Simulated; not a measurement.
# BAs (F-43m) under uniaxial strain along [001], part 2 of 3

Aim: how do the optical modes of BAs (F-43m) shift and split under this strain?

DFT LDA, scalar-relativistic, plane waves, PAW; PAW set soft_1.

So far. Step 3 (Tight relaxation): The forces vanish by symmetry and the pressure is 0.009 GPa, within the tolerances set. The cell now holds 13.24 Å³/atom.

### Step 4. Modes at rest

The modes at rest are the reference of the series, and the response to a field gives the dielectric tensor and the Born charges.

The input, input.yaml:

```yaml
crystal:
  lattice:
    - [0.0, 2.3658309558, 2.3658309558]
    - [2.3658309558, 0.0, 2.3658309558]
    - [2.3658309558, 2.3658309558, 0.0]
  atoms:
    - { symbol: B, position: [0.0, 0.0, 0.0] }
    - { symbol: As, position: [0.75, 0.75, 0.75] }
kpoints:
  mp_grid: { grid: [12, 12, 12] }
hamiltonian:
  xc: lda
  pseudopotentials: { kind: paw, paw: { folder: soft_1 }, xc_functional: pbe }
scf:
  occupations: { method: fixed }
output:
  eigenvalues: true
phonons:
  method: dfpt
  dielectric: true
  rigid_motions: translations
```

Run with:

```bash
> dft run input.yaml --threads 4 --pin off --max-ram 10240MiB --backend cpu --events-out ev --progress --plain --runs-dir out
```

Numbers of over 12 decimals in the logs are rounded to 6 here.

The log of the run:

```text
[...]
Crystal: 2 atoms, lattice volume = 26.484 Å³
Basis set: ecut = 420 eV, 531 PW (Γ), exchange–correlation on 48×48×48 points (8 copies of the dense FFT grid, shifted against one another)
Bands: 13, of which v1, the nominal top of the filled ones, is band 9 counted from 1 (8 counted from 0)
Symmetry: 24 space group operations
k-points: 280 of 1728 (irreducible under 4 space group operations, time reversal used)
[...]
SCF iter   1: F=—  HF=-4924.241075 eV  |F-HF|=—  |Δ(HF+E_count)|=         —  Δρ=7.89e-2  dr2=2.11e0  ethr=3.10e-3  ⟨swp⟩=4.4  Hψ=18549  notcnv=0  defer=333
[...]
SCF iter   8: F=-4923.535285 eV  HF=-4923.535285 eV  |F-HF|=1.18e-11  |Δ(HF+E_count)|=   1.14e-9  Δρ=3.30e-7  dr2=1.01e-11  ethr=1.00e-12  ⟨swp⟩=6.6  Hψ=25140  notcnv=0
SCF 1 converged in 8 iterations: F = -4923.535285 eV  dr2 = 1.01e-11
[...]
NSCF: frozen V_eff on 1 k-points
DFPT response loops at Γ: preconditioner auto → none (the input reference at scf.mixing.eps_inf says where Resta's filter doesn't serve); β = 0.50; Broyden in place of MSR1
── the response to a field inside a basis, on 12×12×12 k-points: an SCF that follows is theirs, and a resumed run solves both again ──
Bands: 10, of which v1, the nominal top of the filled ones, is band 9 counted from 1 (8 counted from 0)
k-points: 182 of 1728 (irreducible under 6 space group operations, time reversal used)
[...]
Eigensolver: Dense (182 Hₖ)
SCF iter   1: F=—  HF=-4923.534928 eV  |F-HF|=—  |Δ(HF+E_count)|=         —  Δρ=1.39e-4  dr2=1.23e-6  ethr=1.00e-1
[...]
SCF iter   3: F=-4923.534928 eV  HF=-4923.534928 eV  |F-HF|=4.75e-8  |Δ(HF+E_count)|=   1.30e-7  Δρ=1.53e-5  dr2=3.68e-8  ethr=2.28e-9
SCF 1 converged in 3 iterations: F = -4923.534928 eV  dr2 = 3.68e-8
[...]
SCF converged after 8 iterations
Free energy (F): -4923.535285 eV
[...]
Internal energy: -4923.535285 eV  (E = F + TS)
E sigma→0 (E₀):  -4923.535285 eV
Fermi energy:    10.861208 eV
[...]
--- Band table (eV; the first three rows and the last of 280) ---
  k-point 0: bands = [... 5 lower, -4.7898, 10.8612, 10.8612, 10.8612, 14.1508, 14.1508, 14.1508, 15.8722]
  k-point 1: bands = [... 5 lower, -4.6732, 9.8150, 10.6356, 10.6356, 14.3291, 14.4468, 14.4468, 16.4569]
  k-point 2: bands = [... 5 lower, -4.3270, 7.8675, 10.1604, 10.1604, 14.2543, 15.0589, 15.0589, 17.7116]
  k-point 279: bands = [... 5 lower, -0.3559, 2.8085, 5.1897, 5.4934, 16.0706, 16.8735, 17.6338, 18.0903]
--- Phonons (Γ-DFPT): 2 representative perturbations + reference, on 280 of 1728 k-points (Σ response iterations 6) ---
  k mesh reduced under 4 symmetry operations, with k and −k counted as one. Each operation leaves every solved perturbation unchanged. A smaller set is not considered because the run solves the response to a homogeneous field
  ASR residual: 2.639e-4 → 0.000e0 eV/Å²; symmetrization residual: 7.042e-7 eV/Å²
  ASR residual per site (eV/Å²): 1.03e-4 2.64e-4
  Γ frequencies (cm⁻¹): 0.00 0.00 0.00 699.93 699.93 699.93
  ε∞ (high-frequency dielectric tensor):
        9.657827     0.000000    -0.000000
        0.000000     9.657827     0.000000
       -0.000000     0.000000     9.657827
  ε⁰ (static dielectric tensor: ions relaxed, cell fixed):
        9.774531     0.000000    -0.000000
        0.000000     9.774531     0.000000
       -0.000000     0.000000     9.774531
  ε⁰ − ε∞ (ionic part):
        0.116704     0.000000     0.000000
        0.000000     0.116704     0.000000
        0.000000     0.000000     0.116704
  softest optical mode at Γ: 699.93 cm⁻¹; the repairs (sum rule, projections) moved no ω² at Γ by more than (1.65 cm⁻¹)²
  Born effective charges Z* (e; rows j = field, columns β = displacement):
    site 0:
        -0.53917   -0.00000   -0.00000
         0.00000   -0.53917   -0.00000
        -0.00000   -0.00000   -0.53917
    site 1:
         0.53917    0.00000    0.00000
        -0.00000    0.53917    0.00000
         0.00000    0.00000    0.53917
  Z* charge neutrality: 3.559e-4 e pre-enforcement
  solved inside a basis spanned on kpoints, on 12×12×12 k-points, its susceptibility summed on 16×16×16: ε∞ is read to err by 2.8e-2, Z* by 1.6e-2 e (field_mesh: kpoints solves on kpoints); Z* is corrected for what the basis lacks
  optical modes at Γ without the LO–TO term, one row a degenerate level:
      ω (cm⁻¹)  modes    IR ((D/Å)²/amu)
        699.93      3             2.1298
  optical modes at Γ + LO–TO along q̂ = [1.0000, 0.0000, 0.0000]:
      ω (cm⁻¹)  modes    IR ((D/Å)²/amu)
        699.93      2             1.4199
        704.15      1             0.7099
  optical modes at Γ + LO–TO along q̂ = [0.0000, 1.0000, 0.0000]:
      ω (cm⁻¹)  modes    IR ((D/Å)²/amu)
        699.93      2             1.4199
        704.15      1             0.7099
  optical modes at Γ + LO–TO along q̂ = [0.0000, 0.0000, 1.0000]:
      ω (cm⁻¹)  modes    IR ((D/Å)²/amu)
        699.93      2             1.4199
        704.15      1             0.7099
```

The job ended after 18 s (4 threads of Arm Neoverse V2, shared host; peak memory 0.65 GiB).

Numbers from this step:

| Quantity | Value |
| --- | --- |
| sum-rule residual before enforcement | 2.64e-4 eV/Å² |
| miss of the charge sum rule | 3.56e-4 e |
| estimated error of the dielectric tensor | 0.02750 |
| estimated error of the Born charges | 0.01564 e |
| point group | -43m |
| highest optical mode at the zone centre (no LO-TO term) | 699.9 cm⁻¹ |
| lowest optical zone-centre mode | 699.9 cm⁻¹ |
| mean high-frequency dielectric constant | 9.658 |
| largest Born charge (third of the trace) | -0.5392 e |
| mean static dielectric constant | 9.774 |
| top of the zone-centre spectrum with the field | 704.1 cm⁻¹ |

Without the LO-TO term. Patterns of degenerate modes are one choice out of their space. Modes at Γ, with each element's share of the kinetic energy:

```
mode  frequency (cm⁻¹)  symmetry  B %  As %
   1               0.0  acoustic   13    87
   2               0.0  acoustic   13    87
   3               0.0  acoustic   13    87
   4             699.9        T2   87    13
   5             699.9        T2   87    13
   6             699.9        T2   87    13
```

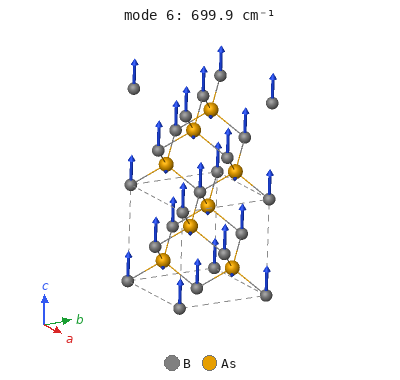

Displacement patterns of mode 6 at Γ; arrows are exaggerated. Bonds to atoms that aren't drawn are left out. 1×1×2 conventional cells are drawn. Some periodic images of atoms are drawn too.

Optical modes at the zone centre, without and with the macroscopic field of the longitudinal modes; each column is sorted by frequency, so a row need not hold one and the same mode. Modes with and without the field, by row:

```
rank among optical modes  no field (cm⁻¹)  q along (1, 0, 0) (cm⁻¹)
                       1            699.9                     699.9
                       2            699.9                     699.9
                       3            699.9                     704.1
```

Born charge (rows field, columns displacement) (e), principal values of the symmetric part by kind of site:

```
atom  atoms with these values      low   middle     high     mean
  B1                        1  -0.5392  -0.5392  -0.5392  -0.5392
 As2                        1   0.5392   0.5392   0.5392   0.5392
```

In full for As2:

```
0.5392 0.0000 0.0000
0.0000 0.5392 0.0000
0.0000 0.0000 0.5392
```

High-frequency dielectric tensor:

```
9.66 0.00 0.00
0.00 9.66 0.00
0.00 0.00 9.66
```

Static dielectric tensor (ions relaxed, fixed cell):

```
9.77 0.00 0.00
0.00 9.77 0.00
0.00 0.00 9.77
```

Transverse modes. Infrared lines, with heights relative to the strongest:

```
position (cm⁻¹)  label  relative intensity
            700     T2                 100
```

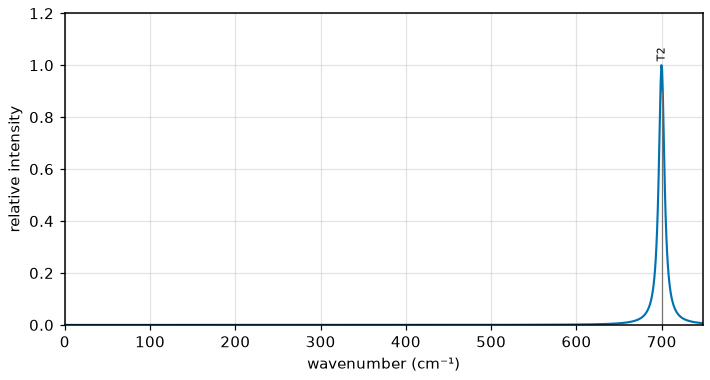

The infrared spectrum, broadened with Lorentzians of width 8 cm⁻¹; bars mark the lines.

Before it was imposed, the acoustic sum rule was missed by 2.6e-4 eV/Å² and the charge sum rule by 3.6e-4 e. Small misses are needed for a sound result but don't prove that mesh and cutoff are converged. The lowest optical mode is real, 700 cm⁻¹.

### Step 5. Relaxation of a member: uniaxial strain of +4 % along [001]

The cell takes a uniaxial strain of +4 % along [001]. The strained length and the angles are held, while the rest of the cell and the atoms relax.

input.yaml, the sections that differ from step 4:

```yaml
crystal:
  lattice:
    - [0.0, 2.3526282578, 2.4604641941]
    - [2.3526282578, 0.0, 2.4604641941]
    - [2.3526282578, 2.3526282578, 0.0]
  atoms:
    - { symbol: B, position: [0.0, 0.0, 0.0] }
    - { symbol: As, position: [0.75, 0.75, 0.75] }
  conventional_axes: [[-1, 1, 1], [1, -1, 1], [1, 1, -1]]
scf:
  occupations: { method: gaussian, width: 0.02 }
output:
  forces: true
  stress: true
  eigenvalues: true
relax:
  adjacent_minimum: "off"
  f_tol: 0.001
  max_steps: 60
  cell: { stress_tol: 0.01, fix: [c, angles] }
# kpoints, hamiltonian: as in step 4
# phonons: removed
```

The log of the run:

```text
[...]
Crystal: 2 atoms, lattice volume = 27.237 Å³
Basis set: ecut = 420 eV, 533 PW (Γ)
Bands: 13, of which v1, the nominal top of the filled ones, is band 9 counted from 1 (8 counted from 0)
Symmetry: 8 space group operations
[...]
k-points: 163 of 1728 (time reversal used)
[...]
k-point 162: bands = [... 5 lower, -1.0680, 1.7945, 6.6919, 6.6919, 12.2105, 12.2626, 21.7135, 21.7135]
--- Relaxed structure (3 steps of the walk, 3 accepted, 1 SCFs on fresh bases) ---
[...]
cell:  # Å, volume = 27.1486 Å³
    - [0, 2.348824, 2.4604641941]
    - [2.348824, 0, 2.4604641941]
    - [2.348824, 2.348824, 0]
  atoms:
    - { symbol: B, position: [0, 0, 0] }
    - { symbol: As, position: [0.75, 0.75, 0.75] }
[key lines of the parts left out:]
SCF converged after 5 iterations
Free energy (F): -4923.501307 eV
Fermi energy:    11.023898 eV
P = ⅓ Tr σ = -3.4653 GPa (-34.653 kbar)
```

Wall time 6.2 s (4 threads); peak memory 0.39 GiB.

Step by step:

```
step  energy less that of the first step (eV)  largest force component (eV/Å)  pressure (GPa)  volume (Å³)
   1                                   0.0000                          0.0000           -3.89        27.24
   2                                  -0.0002                          0.0000           -3.52        27.16
   3                                  -0.0002                          0.0000           -3.46        27.15
  4*                                  -0.0002                          0.0000           -3.47        27.15
```

Relaxation steps marked * repeat the geometry before them on a plane-wave basis chosen anew for their cell, so energy and pressure can jump there.

The run keeps the 8 symmetry operations that it works with, so distortions that break them were not tested.

```
conventional cell, symmetrised  before  after  change
                         a (Å)   3.327  3.322  -0.2 %
                         b (Å)   3.327  3.322  -0.2 %
                         c (Å)   4.921  4.921  +0.0 %
              volume (Å³/atom)   13.62  13.57  -0.3 %
```

The relaxed structure:

```
B As
1.0
     0.00000    2.34882    2.46046
     2.34882    0.00000    2.46046
     2.34882    2.34882    0.00000
B As
1 1
Direct
  0.00000 0.00000 0.00000
  0.75000 0.75000 0.75000
```

Numbers from this step:

* pressure: -3.465 GPa
* gap on the k-mesh: 0.7831 eV
* volume per atom: 13.57 Å³

The forces vanish by symmetry.

The cell shrank by 0.3 % in volume.

### Step 6. Modes of this member: uniaxial strain of +4 % along [001]

The zone-centre modes follow for uniaxial strain of +4 % along [001], with the response to a field.

input.yaml, the sections that differ from step 5:

```yaml
crystal:
  lattice:
    - [0.0, 2.3488240303, 2.4604641941]
    - [2.3488240303, 0.0, 2.4604641941]
    - [2.3488240303, 2.3488240303, 0.0]
  atoms:
    - { symbol: B, position: [0.0, 0.0, 0.0] }
    - { symbol: As, position: [0.75, 0.75, 0.75] }
scf:
  occupations: { method: fixed }
output:
  eigenvalues: true
phonons:
  method: dfpt
  dielectric: true
  rigid_motions: translations
# kpoints, hamiltonian: as in step 5
# relax: removed
```

The log of the run:

```text
[...]
Crystal: 2 atoms, lattice volume = 27.149 Å³
Basis set: ecut = 420 eV, 533 PW (Γ), exchange–correlation on 48×48×48 points (8 copies of the dense FFT grid, shifted against one another)
Bands: 13, of which v1, the nominal top of the filled ones, is band 9 counted from 1 (8 counted from 0)
Symmetry: 8 space group operations
k-points: 868 of 1728 (irreducible under 1 space group operation, time reversal used)
[...]
SCF iter   1: F=—  HF=-4924.156006 eV  |F-HF|=—  |Δ(HF+E_count)|=         —  Δρ=7.53e-2  dr2=1.98e0  ethr=3.10e-3  ⟨swp⟩=4.3  Hψ=57416  notcnv=0  defer=1104
[...]
SCF iter   8: F=-4923.501308 eV  HF=-4923.501308 eV  |F-HF|=2.82e-11  |Δ(HF+E_count)|=   1.44e-9  Δρ=3.50e-7  dr2=1.49e-11  ethr=1.00e-12  ⟨swp⟩=6.9  Hψ=77108  notcnv=0
SCF 1 converged in 8 iterations: F = -4923.501308 eV  dr2 = 1.49e-11
[...]
Bands: 10, of which v1, the nominal top of the filled ones, is band 9 counted from 1 (8 counted from 0)
k-points: 468 of 1728 (irreducible under 2 space group operations, time reversal used)
[...]
Eigensolver: Dense (468 Hₖ)
SCF iter   1: F=—  HF=-4923.501228 eV  |F-HF|=—  |Δ(HF+E_count)|=         —  Δρ=1.40e-4  dr2=1.30e-6  ethr=1.00e-1
[...]
SCF iter   3: F=-4923.501228 eV  HF=-4923.501228 eV  |F-HF|=4.92e-8  |Δ(HF+E_count)|=   1.52e-7  Δρ=1.54e-5  dr2=3.97e-8  ethr=2.38e-9
SCF 1 converged in 3 iterations: F = -4923.501228 eV  dr2 = 3.97e-8
[...]
SCF converged after 8 iterations
Free energy (F): -4923.501308 eV
[...]
Internal energy: -4923.501308 eV  (E = F + TS)
E sigma→0 (E₀):  -4923.501308 eV
Fermi energy:    10.632498 eV
[...]
--- Band table (eV; the first three rows and the last of 868) ---
  k-point 0: bands = [... 5 lower, -4.9486, 10.1576, 10.6325, 10.6325, 13.6469, 13.6469, 13.9410, 15.1385]
  k-point 1: bands = [... 5 lower, -4.8344, 9.3924, 10.1369, 10.4217, 13.7761, 13.9432, 14.2137, 15.7724]
  k-point 2: bands = [... 5 lower, -4.4958, 7.5179, 9.6102, 9.9838, 13.6765, 14.5759, 14.7298, 17.0932]
  k-point 867: bands = [... 5 lower, -2.0859, 1.7079, 8.3708, 8.9399, 13.0349, 15.1924, 15.4379, 19.2255]
[...]
k mesh reduced under 1 symmetry operation, with k and −k counted as one. Each operation leaves every solved perturbation unchanged. A smaller set is not considered because the run solves the response to a homogeneous field
  ASR residual: 2.755e-4 → 0.000e0 eV/Å²; symmetrization residual: 1.045e-6 eV/Å²
  ASR residual per site (eV/Å²): 1.41e-4 2.76e-4
  Γ frequencies (cm⁻¹): 0.00 0.00 0.00 678.03 681.77 681.77
  ε∞ (high-frequency dielectric tensor):
        9.536974    -0.000000     0.000000
       -0.000000     9.536974     0.000000
        0.000000     0.000000    10.376118
  ε⁰ (static dielectric tensor: ions relaxed, cell fixed):
        9.634424    -0.000000    -0.000000
       -0.000000     9.634424     0.000000
       -0.000000     0.000000    10.446363
  ε⁰ − ε∞ (ionic part):
        0.097450    -0.000000    -0.000000
       -0.000000     0.097450     0.000000
       -0.000000     0.000000     0.070245
[...]
Born effective charges Z* (e; rows j = field, columns β = displacement):
    site 0:
        -0.48589    0.00000    0.00000
         0.00000   -0.48589   -0.00000
         0.00000   -0.00000   -0.41027
    site 1:
         0.48589   -0.00000    0.00000
         0.00000    0.48589    0.00000
        -0.00000    0.00000    0.41027
  Z* charge neutrality: 1.463e-4 e pre-enforcement
[...]
optical modes at Γ without the LO–TO term, one row a degenerate level:
      ω (cm⁻¹)  modes    IR ((D/Å)²/amu)
        678.03      1             0.4111
        681.77      2             1.1531
  optical modes at Γ + LO–TO along q̂ = [1.0000, 0.0000, 0.0000]:
      ω (cm⁻¹)  modes    IR ((D/Å)²/amu)
        678.03      1             0.4111
        681.77      1             0.5766
        685.24      1             0.5766
  optical modes at Γ + LO–TO along q̂ = [0.0000, 1.0000, 0.0000]:
      ω (cm⁻¹)  modes    IR ((D/Å)²/amu)
        678.03      1             0.4111
        681.77      1             0.5766
        685.24      1             0.5766
  optical modes at Γ + LO–TO along q̂ = [0.0000, 0.0000, 1.0000]:
      ω (cm⁻¹)  modes    IR ((D/Å)²/amu)
        680.32      1             0.4111
        681.77      2             1.1531
```

Wall time 62 s (4 threads); peak memory 1.3 GiB; 3.8 min of CPU time.

Numbers from this step:

| Item | Value |
| --- | --- |
| sum-rule residual before enforcement | 2.76e-4 eV/Å² |
| miss of the charge sum rule | 1.46e-4 e |
| estimated error of the dielectric tensor | 0.02889 |
| estimated error of the Born charges | 0.01549 e |
| point group | -42m |
| highest optical mode at the zone centre (no LO-TO term) | 681.8 cm⁻¹ |
| lowest optical zone-centre mode | 678.0 cm⁻¹ |
| mean high-frequency dielectric constant | 9.817 |
| largest Born charge (third of the trace) | -0.4607 e |
| mean static dielectric constant | 9.905 |
| top of the zone-centre spectrum with the field | 685.2 cm⁻¹ |

Without the LO-TO term. Patterns of degenerate modes are one choice out of their space. Modes at Γ, with each element's share of the kinetic energy:

```
mode  frequency (cm⁻¹)  symmetry  B %  As %
   1               0.0  acoustic   13    87
   2               0.0  acoustic   13    87
   3               0.0  acoustic   13    87
   4             678.0        B2   87    13
   5             681.8         E   87    13
   6             681.8         E   87    13
```

Transverse modes. Infrared lines, with heights relative to the strongest:

```
position (cm⁻¹)  label  relative intensity
            678     B2                  36
            682      E                 100
```

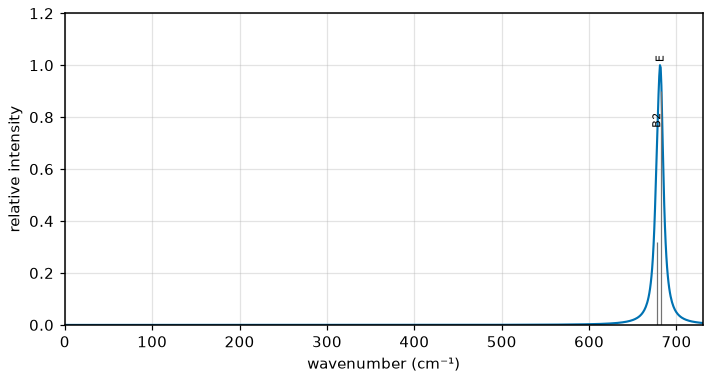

The infrared spectrum, broadened with Lorentzians of width 8 cm⁻¹; bars mark the lines.

Without the LO-TO term the lowest optical mode is real, 678 cm⁻¹, and the highest lies at 681.8 cm⁻¹.

(Continued in part 3 of 3.)

[Logs are printed without paths, hosts, clocks, repeated set-up lines and the standing remarks that a program may print on its own settings, such as how far it seeks lower states.]

[Hosts, paths, dates, database ids (printed as entryN), source tags and the programs' standing remarks are cut or masked in the printed files.]
